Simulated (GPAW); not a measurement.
# Deformation density of BaTe

BaTe (space group Fm3̄m, No. 225), a = 7.076 Å. Plotted is the PBE density from GPAW (a 450 eV cutoff and 6 × 6 × 6 k-points) minus the superposed densities of free spherical atoms, in a plane that holds the shortest Ba–Te distance. The cell and the atoms were relaxed with PBE first. Green marks more electrons than in the free atoms, pink fewer; grey discs hide the 0.65 Å about each nucleus in or near the plane.

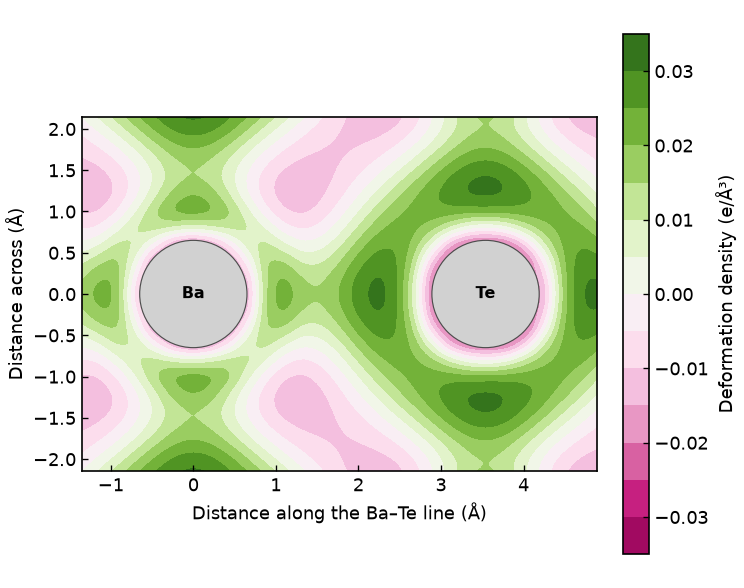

Ba and Te are 3.54 Å apart. Along the line between them the deformation density peaks 1.24 Å from Te, at 0.032 e/Å³; halfway it is 0.020 e/Å³. Counted over the region closer to an atom than to any other, the charges are Te −0.26 e and Ba +0.26 e (positive where electrons were lost).

Values given without a source come from calculations.

Run time: 4.2 s on 4 MPI ranks of Arm Neoverse V2, shared host (GPAW, SCF and density, PBE, BaTe, 2 atoms, k-mesh 6×6×6, cutoff 450 eV).
